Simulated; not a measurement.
# Li3PrSb2: what a guessed cell relaxes into

Aim: relax a trial structure of Li3PrSb2 and see where it ends.

Computed with an electronic-structure code (DFT PBE, scalar-relativistic, plane waves, PAW; 4f electrons in the core of a trivalent norm-conserving potential, unless a step's input says otherwise).

1 further run of the same task is left out (it didn't finish).

## Step 1: Starting point

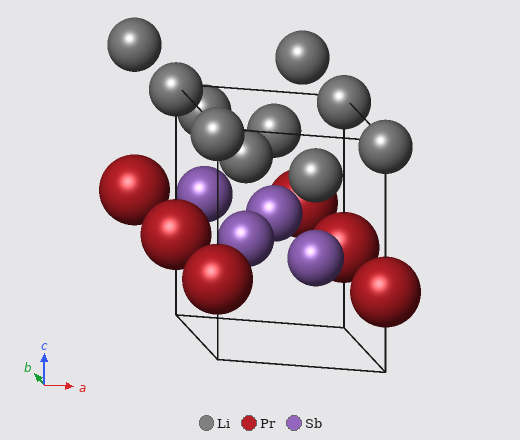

The starting structure, seen slightly off an axis (lithium grey, praseodymium red, antimony purple). 1×2×1 cells are drawn. Atoms on the faces are drawn again on the opposite ones.

As a file:

```
CELL_PARAMETERS angstrom
4.73526 0.00000 0.00000
-2.36763 4.10086 0.00000
0.00000 0.00000 6.48161
ATOMIC_POSITIONS crystal
Li 0.33333 0.66667 0.76974
Li 0.66667 0.33333 0.76974
Li 0.00000 0.00000 0.97593
Pr 0.00000 0.00000 0.34770
Sb 0.33333 0.66667 0.41194
Sb 0.66667 0.33333 0.41194
```

The cell is invented: random cell by space group and Wyckoff sites (P6mm, No. 183). Lengths come from tabulated atomic sizes and are only a guess.

## Step 2: A first look at the guess

Contents of input.yaml:

```yaml
crystal:
  lattice:
    - [4.73526024, 0.0, 0.0]
    - [-2.36763012, 4.10085566, 0.0]
    - [0.0, 0.0, 6.48161343]
  atoms:
    - { symbol: Li, position: [0.33333333, 0.66666667, 0.7697409] }
    - { symbol: Li, position: [0.66666667, 0.33333333, 0.7697409] }
    - { symbol: Li, position: [0.0, 0.0, 0.9759269] }
    - { symbol: Pr, position: [0.0, 0.0, 0.3477045] }
    - { symbol: Sb, position: [0.33333333, 0.66666667, 0.41194306] }
    - { symbol: Sb, position: [0.66666667, 0.33333333, 0.41194306] }
basis:
  ecutwfc: 660
kpoints:
  mp_grid: { grid: [6, 6, 4] }
hamiltonian:
  xc: pbe
  pseudopotentials:
    kind: paw
    paw: { Pr: "pseudopotentials/pbe/nc/lanthanide_3plus/Pr.nc.paw" }
scf:
  occupations: { method: gaussian, width: 0.1 }
  lower_state_search: "off"
output:
  forces: true
  stress: true
  eigenvalues: true
```

Started as:

```bash
$ dft run input.yaml --threads 1 --pin off --max-ram 2560MiB --backend cpu --events-out ev --progress --plain --runs-dir out
```

Log, cut to the lines that bear on the results:

```text
Warning: RAYON_NUM_THREADS=1 ignored (pool sized by the plan → 1); use --threads N
Pr: read from a norm-conserving record beside PAW files; such a site has no one-centre terms, and under a hybrid no exact exchange with its core (scaled_semilocal), whatever hamiltonian.pseudopotentials.frozen_core_exchange says
[...]
Pseudopotentials: kind: paw
Pseudopotential: Li, paw, valence charge 3, recommended cutoff 420 eV (normal), Li.paw
Pseudopotential: Pr, nc, valence charge 11, recommended cutoff 653.07327 eV (normal), <dir>
Pseudopotential: Sb, paw, valence charge 15, recommended cutoff 420 eV (normal), Sb.paw
Functional definition: PBE
[...]
Crystal: 6 atoms, lattice volume = 125.864 Å³
[...]
SCF converged after 9 iterations
Free energy (F): -14579.749998 eV
[...]
E sigma→0 (E₀):  -14579.744686 eV
Entropy (-TS):   -0.010623 eV (-1.770 meV/atom)
Fermi energy:    9.002961 eV
[...]
--- Forces (eV/Å), atoms counted from 1 ---
  atom   1  Li     0.00000000    -0.00000000     1.67859321
  atom   2  Li    -0.00000000     0.00000000     1.67859321
  atom   3  Li    -0.00000000    -0.00000000    -1.97754561
  atom   4  Pr    -0.00000000    -0.00000000    -0.28096041
  atom   5  Sb     0.00000000     0.00000000    -0.54937740
  atom   6  Sb     0.00000000    -0.00000000    -0.54937740
[...]
--- Stress (GPa, compression-positive) ---
       40.454978       0.000000       0.000000
       -0.000000      40.454978      -0.000000
        0.000000      -0.000000      14.028783
  P = ⅓ Tr σ = 31.6462 GPa (316.462 kbar)
--- Band table (eV; the first three rows and the last of 21) ---
[...]
```

It took 11 s on 1 thread of Arm Neoverse V2, shared host; peak memory 0.42 GiB.

Read-out: pressure 31.6 GPa, largest force 1.98 eV/Å, gap on this mesh none (metal). A guess like this is first relaxed loosely on the coarse mesh.

[end of part 1 of 3]
